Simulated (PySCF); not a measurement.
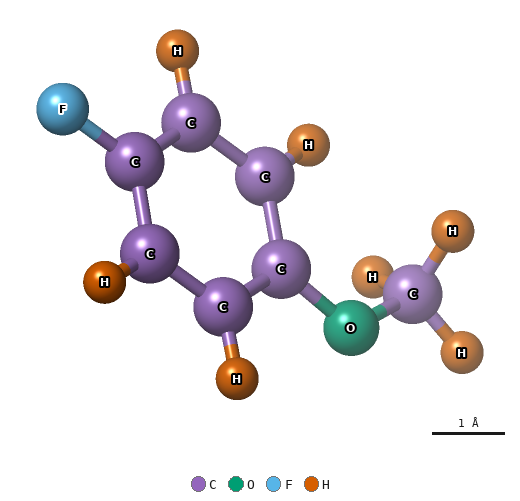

**Figure 1.** The structure as given in the input (ball-and-stick view, seen at a tilt).

**Run report: C$_{7}$H$_{7}$FO, NMR shielding calculation**

System: C$_{7}$H$_{7}$FO (4-fluoroanisole).
Method: GIAO PBE0/pcSseg-1 NMR shielding, non-relativistic, IEF-PCM cyclohexane (PySCF 2.14.0).

The geometry comes from this level: GFN2-xTB. It belongs to a series of runs on one base structure; here: solvent cyclohexane; PBE0/pcSseg-1; level_shift 0.3. Figures and captions count atoms from 1; the log counts them from 0 in places.

### The input
```
{"job": {"kind": "nmr", "xc": "PBE0", "basis": "pcSseg-1", "solvent": "cyclohexane", "pop": false, "scf": {"level_shift": 0.3}}, "charge": 0, "multiplicity": 1}
C      2.697402     0.183504     0.083044
O      1.697447    -0.622491    -0.492771
C      0.394511    -0.321564    -0.244687
C     -0.546581    -1.162432    -0.844408
C     -1.896233    -0.949919    -0.663693
C     -2.306026     0.113373     0.123100
F     -3.628758     0.329722     0.303816
C     -1.396683     0.956671     0.727247
C     -0.041044     0.738383     0.544258
H      2.651340     0.160873     1.176515
H      2.627917     1.219675    -0.263281
H      3.643791    -0.242568    -0.246009
H     -0.190091    -1.979737    -1.450496
H     -2.629262    -1.593965    -1.122471
H     -1.745090     1.776265     1.335512
H      0.659761     1.403156     1.022912
```

The first line tells a small driver script what to run in PySCF; the rest is the geometry in Å.

Launch command:
```bash
OMP_NUM_THREADS=1 python <driver script> task.json out
```

### The program's output
```
final grid: 138872 points
cycle   1  E = -445.3510666382  dE =  1.656e+00  |g| = 7.366e-01  |ddm| = 3.786e+00
cycle   2  E = -445.4016809874  dE = -5.061e-02  |g| = 6.467e-01  |ddm| = 9.669e-01
cycle   3  E = -445.4615520793  dE = -5.987e-02  |g| = 1.160e-01  |ddm| = 2.936e-01
cycle   4  E = -445.4641971743  dE = -2.645e-03  |g| = 2.648e-02  |ddm| = 1.237e-01
cycle   5  E = -445.4643561088  dE = -1.589e-04  |g| = 6.971e-03  |ddm| = 4.553e-02
cycle   6  E = -445.4643684657  dE = -1.236e-05  |g| = 2.804e-03  |ddm| = 1.028e-02
cycle   7  E = -445.4643706730  dE = -2.207e-06  |g| = 9.570e-04  |ddm| = 3.765e-03
cycle   8  E = -445.4643710318  dE = -3.588e-07  |g| = 3.160e-04  |ddm| = 1.597e-03
cycle   9  E = -445.4643711046  dE = -7.278e-08  |g| = 1.466e-04  |ddm| = 7.542e-04
cycle  10  E = -445.4643711246  dE = -1.997e-08  |g| = 6.934e-05  |ddm| = 3.783e-04
cycle  11  E = -445.4643711310  dE = -6.464e-09  |g| = 3.763e-05  |ddm| = 2.067e-04
cycle  12  E = -445.4643711331  dE = -2.111e-09  |g| = 2.180e-05  |ddm| = 1.082e-04
cycle  13  E = -445.4643711339  dE = -7.544e-10  |g| = 1.329e-05  |ddm| = 6.263e-05
level shift removed, Fock matrix diagonalised once more
converged SCF energy = -445.4643711339

GIAO shielding tensors (ppm)
atom      isotropic    diamagn.    paramagn.     s11        s22        s33       span
  0 C      130.665     245.453    -114.789    102.490    110.707    178.797     76.306
  1 O      235.053     397.355    -162.302    132.193    280.937    292.029    159.836
  2 C       24.188     255.151    -230.963    -56.211     13.019    115.757    171.968
  3 C       62.300     254.106    -191.806    -23.396     46.820    163.475    186.872
  4 C       64.421     256.059    -191.638    -21.784     47.363    167.684    189.468
  5 C       20.653     255.564    -234.911    -60.259     38.030     84.188    144.448
  6 F      304.176     477.985    -173.809    232.518    318.751    361.257    128.739
  7 C       65.675     255.626    -189.951    -20.897     49.505    168.418    189.315
  8 C       73.541     259.256    -185.715    -11.999     51.377    181.245    193.244
  9 H       27.935      29.519      -1.583     24.567     25.531     33.707      9.139
 10 H       27.932      29.509      -1.577     24.566     25.520     33.711      9.145
 11 H       27.359      27.602      -0.243     22.852     25.953     33.271     10.418
 12 H       24.419      31.694      -7.275     20.377     24.784     28.095      7.718
 13 H       24.308      29.211      -4.903     20.730     25.171     27.025      6.295
 14 H       24.341      29.929      -5.589     20.692     25.012     27.318      6.626
 15 H       24.857      33.592      -8.735     20.420     24.853     29.299      8.880
```

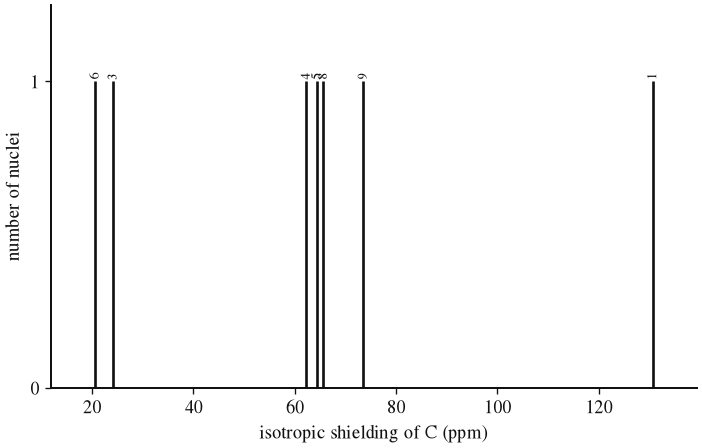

**Figure 2.** Isotropic shieldings of the carbon nuclei in this fixed geometry, labelled by atom number; shielding grows to the right, so chemical shift grows to the left. The least shielded is C6 (20.7 ppm), the most shielded C1 (130.7 ppm).

### Results in brief

| quantity | value |
| --- | --- |
| outcome | converged |
| total energy | −445.464371 hartree |
| HOMO | −6.44 eV |
| LUMO | −0.48 eV |
| dipole moment | 2.79 D |
| isotropic shielding, C | 20.7 to 130.7 ppm |
| isotropic shielding, O | 235.1 ppm |
| isotropic shielding, F | 304.2 ppm |
| isotropic shielding, H | 24.3 to 27.9 ppm |
| hardware | 1 CPU thread, shared host |
| wall time | 28 s |
| peak memory | 1 GiB |

Settings chosen away from the usual ones: solvent cyclohexane; PBE0/pcSseg-1; level_shift 0.3.

Hardware: one thread of Intel Xeon 6975P-C. The machine was shared with other jobs.
